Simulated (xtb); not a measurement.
# Frequency calculation of SiHBr3

The run: frequency calculation of SiHBr3, SMILES [H][Si](Br)(Br)Br. Method and program: GFN2-xTB (xtb 6.7.1).

The geometry was optimised with GFN2-xTB.

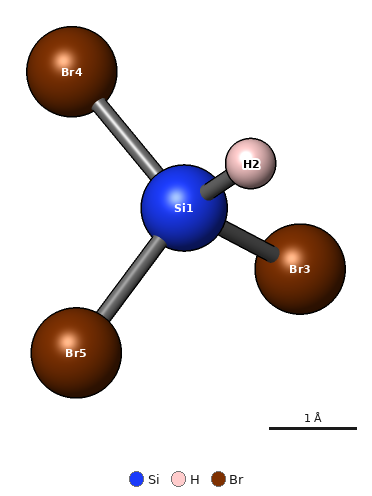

Fig. 1: The structure as given in the input (ball-and-stick view, seen at a tilt; atoms are numbered from 1 in the order of the input). Bond lengths as drawn: Br–Si 2.21 Å and H–Si 1.44 Å.

Summary

| quantity | value |
| --- | --- |
| outcome | converged |
| electrons treated | 26 |
| total energy | −14.615870 hartree |
| dispersion energy | −0.005684 hartree |
| basis functions | 41 |
| HOMO | −12.33 eV |
| LUMO | −6.54 eV |
| zero-point energy | 0.012083 hartree |
| dipole moment | 3.48 D |
| wavenumbers, lowest and highest | 87 and 2442 cm⁻¹ |
| hardware | 1 thread of Intel Xeon @ 2.50GHz (Skylake/Cascade Lake), 189 GiB of memory available, shared host |
| wall time | 1.1 s |
| peak memory | 0.071 GiB |

Remarks

Settings chosen away from the usual ones: method = gfn2-xtb; task = frequencies; x = {"symmetry_threshold": 0.001}; geo = {"prev": "A"}.

The input (geom.xyz)
```
5

Si     0.00070300    -0.00147900     0.16400900
H      0.00690200    -0.01470700     1.60444900
Br     2.07177700     0.01012600    -0.59832500
Br    -1.04371000     1.79937400    -0.56865600
Br    -1.03566300    -1.79330200    -0.60148700
```

File xtb.inp
```
$symmetry
   desy=0.001
$end
```

Launch command:
```bash
xtb geom.xyz --input xtb.inp --chrg 0 --gfn 2 --hess -P 1 | tee out.txt
```

Output
```
* xtb version 6.7.1
   ID    Z sym.   atoms
    1   14 Si     1
    2    1 H      2
    3   35 Br     3-5

           -------------------------------------------------
          |                Calculation Setup                |
           -------------------------------------------------

          program call               : xtb geom.xyz --input xtb.inp --chrg 0 --gfn 2 --hess -P 1
          coordinate file            : geom.xyz
          omp threads                :                     1

           -------------------------------------------------
          |                 G F N 2 - x T B                 |
           -------------------------------------------------

      * Hamiltonian:
        H0-scaling (s, p, d)           1.850000    2.230000    2.230000
        zeta-weighting                 0.500000
      * Dispersion:
        s8                             2.700000
        a1                             0.520000
        a2                             5.000000
        s9                             5.000000
      * Repulsion:
        kExp                           1.500000    1.000000
        rExp                           1.000000
      * Coulomb:
        alpha                          2.000000
        third order                    shell-resolved
        anisotropic                    true
        a3                             3.000000
        a5                             4.000000
        cn-shift                       1.200000
        cn-exp                         4.000000
        max-rad                        5.000000

          ...................................................
          :                      SETUP                      :
          :.................................................:
          :  # basis functions                  41          :
          :  # atomic orbitals                  37          :
          :  # shells                           13          :
          :  # electrons                        26          :
          :  max. iterations                   250          :
          :  Hamiltonian                  GFN2-xTB          :
          :  restarted?                      false          :
          :  GBSA solvation                  false          :
          :  PC potential                    false          :
          :  electronic temp.          300.0000000     K    :
          :  accuracy                    1.0000000          :
          :  -> integral cutoff          0.2500000E+02      :
          :  -> integral neglect         0.1000000E-07      :
          :  -> SCF convergence          0.1000000E-05 Eh   :
          :  -> wf. convergence          0.1000000E-03 e    :
          :  Broyden damping             0.4000000          :
          :  net charge                          0          :
          :  unpaired electrons                  0          :
          ...................................................

 iter      E             dE          RMSdq      gap      omega  full diag
   1    -14.4283192 -0.144283E+02  0.112E+01    7.38       0.0  T
   2    -14.4805411 -0.522219E-01  0.700E+00    4.55       1.0  T
   3    -14.6065184 -0.125977E+00  0.478E+00    6.46       1.0  T
   4    -14.6373940 -0.308756E-01  0.232E+00    5.36       1.0  T
   5    -14.6500955 -0.127015E-01  0.121E+00    5.65       1.0  T
   6    -14.6453287  0.476684E-02  0.121E+00    6.03       1.0  T
   7    -14.6508514 -0.552268E-02  0.544E-01    5.85       1.0  T
   8    -14.6514046 -0.553280E-03  0.112E-01    5.80       1.0  T
   9    -14.6514114 -0.676455E-05  0.613E-02    5.78       1.0  T
  10    -14.6514154 -0.404280E-05  0.133E-02    5.79       3.4  T
  11    -14.6514143  0.112394E-05  0.191E-02    5.79       2.3  T
  12    -14.6514155 -0.120088E-05  0.447E-03    5.79      10.0  T
  13    -14.6514155  0.513894E-07  0.528E-03    5.79       8.5  T
  14    -14.6514155 -0.779315E-07  0.368E-04    5.79     121.6  T
  15    -14.6514155 -0.608404E-09  0.140E-04    5.79     320.0  T

   *** convergence criteria satisfied after 15 iterations ***

         #    Occupation            Energy/Eh            Energy/eV
      -------------------------------------------------------------
         1        2.0000           -0.9029466             -24.5704
       ...           ...                  ...                  ...
         7        2.0000           -0.5012042             -13.6385
         8        2.0000           -0.4633815             -12.6093
         9        2.0000           -0.4633810             -12.6092
        10        2.0000           -0.4593313             -12.4990
        11        2.0000           -0.4566967             -12.4273
        12        2.0000           -0.4566960             -12.4273
        13        2.0000           -0.4531543             -12.3310 (HOMO)
        14                         -0.2403672              -6.5407 (LUMO)
        15                         -0.2403654              -6.5407
        16                         -0.2284960              -6.2177
        17                         -0.1722729              -4.6878
        18                         -0.0861597              -2.3445
       ...                                ...                  ...
        37                          1.1450314              31.1579
      -------------------------------------------------------------
                  HL-Gap            0.2127871 Eh            5.7902 eV
             Fermi-level           -0.3467607 Eh           -9.4358 eV

 SCC (total)                   0 d,  0 h,  0 min,  0.059 sec
 SCC setup                      ...        0 min,  0.000 sec (  0.249%)
 Dispersion                     ...        0 min,  0.000 sec (  0.054%)
 classical contributions        ...        0 min,  0.000 sec (  0.030%)
 integral evaluation            ...        0 min,  0.005 sec (  9.114%)
 iterations                     ...        0 min,  0.035 sec ( 59.868%)
 molecular gradient             ...        0 min,  0.018 sec ( 30.334%)
 printout                       ...        0 min,  0.000 sec (  0.305%)

         :::::::::::::::::::::::::::::::::::::::::::::::::::::
         ::                     SUMMARY                     ::
         :::::::::::::::::::::::::::::::::::::::::::::::::::::
         :: total energy             -14.615870286099 Eh    ::
         :: gradient norm              0.000006050205 Eh/a0 ::
         :: HOMO-LUMO gap              5.790232392296 eV    ::
         ::.................................................::
         :: SCC energy               -14.651413894732 Eh    ::
         :: -> isotropic ES            0.029025091336 Eh    ::
         :: -> anisotropic ES          0.006507821585 Eh    ::
         :: -> anisotropic XC         -0.015592254891 Eh    ::
         :: -> dispersion             -0.005684120164 Eh    ::
         :: repulsion energy           0.035543608633 Eh    ::
         :: add. restraining           0.000000000000 Eh    ::
         :: total charge               0.000000000000 e     ::
         :::::::::::::::::::::::::::::::::::::::::::::::::::::

           -------------------------------------------------
          |                Numerical Hessian                |
           -------------------------------------------------
step length          :   0.00500
SCC accuracy         :   0.30000
Hessian scale factor :   1.00000
frozen atoms in %    :   0.00000    0
RMS gradient         :   0.00001
estimated CPU  time      0.01 min

writing file <hessian>.

 projected vibrational frequencies (cm⁻¹)
eigval :       -0.00    -0.00    -0.00    -0.00     0.00     0.00
eigval :       87.34    87.39   136.57   339.35   464.78   464.83
eigval :      640.66   640.69  2442.22
           -------------------------------------------------
          |                Property Printout                |
           -------------------------------------------------

    * Orbital Energies and Occupations

         #    Occupation            Energy/Eh            Energy/eV
      -------------------------------------------------------------
         1        2.0000           -0.9029464             -24.5704
         2        2.0000           -0.8688249             -23.6419
         3        2.0000           -0.8688239             -23.6419
         4        2.0000           -0.6981482             -18.9976
         5        2.0000           -0.5131885             -13.9646
         6        2.0000           -0.5012047             -13.6385
         7        2.0000           -0.5012039             -13.6385
         8        2.0000           -0.4633815             -12.6093
         9        2.0000           -0.4633811             -12.6092
        10        2.0000           -0.4593313             -12.4990
        11        2.0000           -0.4566968             -12.4274
        12        2.0000           -0.4566961             -12.4273
        13        2.0000           -0.4531544             -12.3310 (HOMO)
        14                         -0.2403661              -6.5407 (LUMO)
        15                         -0.2403643              -6.5406
        16                         -0.2284953              -6.2177
        17                         -0.1722726              -4.6878
        18                         -0.0861591              -2.3445
        19                         -0.0861580              -2.3445
        20                         -0.0365529              -0.9947
        21                         -0.0365523              -0.9946
        22                         -0.0009698              -0.0264
        23                          0.0014400               0.0392
        24                          0.0014411               0.0392
       ...                                ...                  ...
        37                          1.1450317              31.1579
      -------------------------------------------------------------
                  HL-Gap            0.2127883 Eh            5.7903 eV
             Fermi-level           -0.3467603 Eh           -9.4358 eV

     #   Z          covCN         q      C6AA      α(0)
     1  14 Si       3.409     0.553   104.580    20.089
     2   1 H        0.924    -0.049     4.070     3.155
     3  35 Br       0.881    -0.168   189.554    22.198
     4  35 Br       0.881    -0.168   189.554    22.198
     5  35 Br       0.881    -0.168   189.554    22.198

 Mol. C6AA /au·bohr⁶  :       2849.614360
 Mol. C8AA /au·bohr⁸  :     176876.317709
 Mol. α(0) /au        :         89.839130

Wiberg/Mayer (AO) data.
largest (>0.10) Wiberg bond orders for each atom

 ---------------------------------------------------------------------------
     #   Z sym  total        # sym  WBO       # sym  WBO       # sym  WBO
 ---------------------------------------------------------------------------
     1  14 Si   4.188 --     3 Br   1.116     4 Br   1.116     5 Br   1.116
                             2 H    0.840
     2   1 H    0.998 --     1 Si   0.840
     3  35 Br   1.271 --     1 Si   1.116
     4  35 Br   1.271 --     1 Si   1.116
     5  35 Br   1.271 --     1 Si   1.116
 ---------------------------------------------------------------------------

Topologies differ in total number of bonds
Writing topology from bond orders to xtbtopo.mol

molecular dipole:
                 x           y           z       tot (Debye)
 q only:        0.003      -0.005       0.584
   full:        0.006      -0.012       1.369       3.479
molecular quadrupole (traceless):
                xx          xy          yy          xz          yz          zz
 q only:       -1.425      -0.000      -1.425       0.018      -0.039       2.850
  q+dip:       -5.169      -0.001      -5.167       0.067      -0.142      10.336
   full:       -4.604      -0.001      -4.602       0.059      -0.126       9.206

           -------------------------------------------------
          |               Frequency Printout                |
           -------------------------------------------------
 projected vibrational frequencies (cm⁻¹)
eigval :       -0.00    -0.00    -0.00    -0.00     0.00     0.00
eigval :       87.34    87.39   136.57   339.35   464.78   464.83
Molecule has the following symmetry elements: (C3) 3*(sigma)
It seems to be the C3v point group
eigval :      640.66   640.69  2442.22
 reduced masses (amu)
   1: 73.29   2: 77.89   3: 78.90   4: 75.26   5: 75.98   6: 77.23   7: 76.23   8: 76.22
   9: 65.62  10: 47.20  11: 37.46  12: 37.46  13:  2.90  14:  2.90  15:  1.88
 IR intensities (km·mol⁻¹)
   1:  0.14   2:  0.70   3:  0.89   4:  0.01   5:  0.11   6:  0.03   7: 11.68   8: 11.47
   9: 26.60  10: 41.27  11:  5.61  12:  5.64  13:473.58  14:473.58  15:150.53
 Raman intensities (Ä⁴*amu⁻¹)
   1:  0.00   2:  0.00   3:  0.00   4:  0.00   5:  0.00   6:  0.00   7:  0.00   8:  0.00
   9:  0.00  10:  0.00  11:  0.00  12:  0.00  13:  0.00  14:  0.00  15:  0.00
 output can be read by thermo (or use thermo option).
 writing <g98.out> molden fake output.
 recommended (thermochemical) frequency scaling factor: 1.0
           -------------------------------------------------
          |             Thermodynamic Functions             |
           -------------------------------------------------

c3v symmetry found (for desy threshold:  0.10E-02) used in thermo

          ...................................................
          :                      SETUP                      :
          :.................................................:
          :  # frequencies                           9      :
          :  # imaginary freq.                       0      :
          :  linear?                             false      :
          :  only rotor calc.                    false      :
          :  symmetry                              c3v      :
          :  rotational number                       3      :
          :  scaling factor                  1.0000000      :
          :  rotor cutoff                   50.0000000 cm⁻¹ :
          :  imag. cutoff                  -20.0000000 cm⁻¹ :
          :.................................................:

    mode    ω/cm⁻¹     T·S(HO)/kcal·mol⁻¹    T·S(FR)/kcal·mol⁻¹   T·S(vib)
   ------------------------------------------------------------------------
       1     87.34    -1.10878 ( 90.30%)    -0.89124 (  9.70%)    -1.08768
       2     87.39    -1.10843 ( 90.32%)    -0.89106 (  9.68%)    -1.08739
       3    136.57    -0.85015 ( 98.23%)    -0.75884 (  1.77%)    -0.84854
   ------------------------------------------------------------------------

   temp. (K)  partition function   enthalpy   heat capacity  entropy
                                   cal/mol     cal/K/mol   cal/K/mol   J/K/mol
 298.15  VIB   29.9                 2095.490     11.779     13.631
         ROT  0.437E+06              888.752      2.981     28.791
         INT  0.130E+08             2984.242     14.760     42.423
         TR   0.426E+28             1481.254      4.968     42.646
         TOT                        4465.4960    19.7277    85.0688   355.9277

       T/K    H(0)-H(T)+PV         H(T)/Eh          T*S/Eh         G(T)/Eh
   ------------------------------------------------------------------------
    298.15    0.711622E-02    0.191992E-01    0.404189E-01   -0.212197E-01
   ------------------------------------------------------------------------

         :::::::::::::::::::::::::::::::::::::::::::::::::::::
         ::                  THERMODYNAMIC                  ::
         :::::::::::::::::::::::::::::::::::::::::::::::::::::
         :: total free energy         -14.637090013567 Eh   ::
         ::.................................................::
         :: total energy              -14.615870286170 Eh   ::
         :: zero point energy           0.012082960049 Eh   ::
         :: G(RRHO) w/o ZPVE           -0.033302687446 Eh   ::
         :: G(RRHO) contrib.           -0.021219727397 Eh   ::
         :::::::::::::::::::::::::::::::::::::::::::::::::::::

           -------------------------------------------------
          | TOTAL ENERGY              -14.615870286170 Eh   |
          | TOTAL ENTHALPY            -14.596671105239 Eh   |
          | TOTAL FREE ENERGY         -14.637090013567 Eh   |
          | GRADIENT NORM               0.000006016077 Eh/α |
          | HOMO-LUMO GAP               5.790265092331 eV   |
           -------------------------------------------------

------------------------------------------------------------------------
------------------------------------------------------------------------
 total:
 *  cpu-time:     0 d,  0 h,  0 min,  0.471 sec
 * ratio c/w:     0.504 speedup
 SCF:
 *  cpu-time:     0 d,  0 h,  0 min,  0.020 sec
 * ratio c/w:     0.343 speedup
 analytical hessian:
 *  cpu-time:     0 d,  0 h,  0 min,  0.428 sec
 * ratio c/w:     0.518 speedup
```

File vibspectrum
```
$vibrational spectrum
#  mode     symmetry     wave number   IR intensity    selection rules
#                         cm**(-1)      (km*mol⁻¹)        IR
     1                      -0.00         0.00000          -
     2                      -0.00         0.00000          -
     3                      -0.00         0.00000          -
     4                      -0.00         0.00000          -
     5                       0.00         0.00000          -
     6                       0.00         0.00000          -
     7        a             87.34        11.67940         YES
     8        a             87.39        11.46744         YES
     9        a            136.57        26.59535         YES
    10        a            339.35        41.26726         YES
    11        a            464.78         5.60974         YES
    12        a            464.83         5.63730         YES
    13        a            640.66       473.57836         YES
    14        a            640.69       473.58080         YES
    15        a           2442.22       150.53272         YES
$end
```

Standard error
```
normal termination of xtb
```

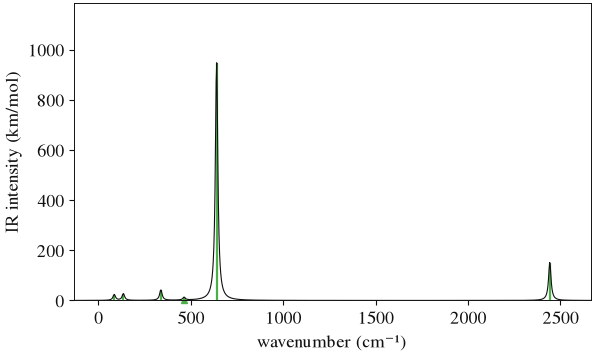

Fig. 2: Harmonic infrared spectrum, unscaled: sticks (degenerate modes added up, dark ones marked on the axis) with a Lorentzian envelope of 16 cm⁻¹ full width, scaled to the tallest stick. 9 modes from 87 to 2442 cm⁻¹, none imaginary. The strongest line is at 641 cm⁻¹ (947 km/mol). All modes, in cm⁻¹ (km/mol): 87 (11.7), 87 (11.5), 137 (27), 339 (41), 465 (5.6), 465 (5.6), 641 (474), 641 (474), 2442 (151).

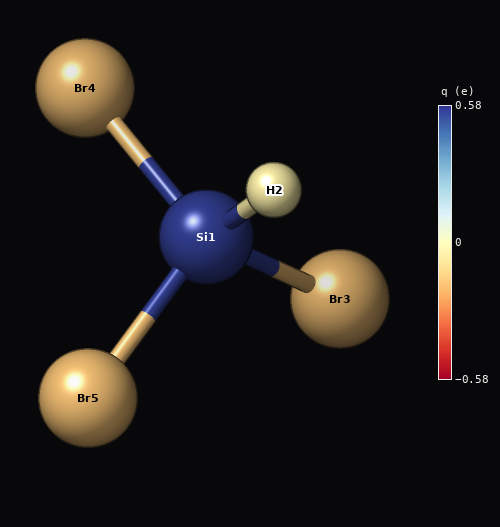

Fig. 3: Mulliken charges, as the colour of each atom (ball-and-stick view, seen at a tilt; atoms are numbered from 1 in the order of the input). By element: Si +0.55, H −0.05 and Br −0.17 e.
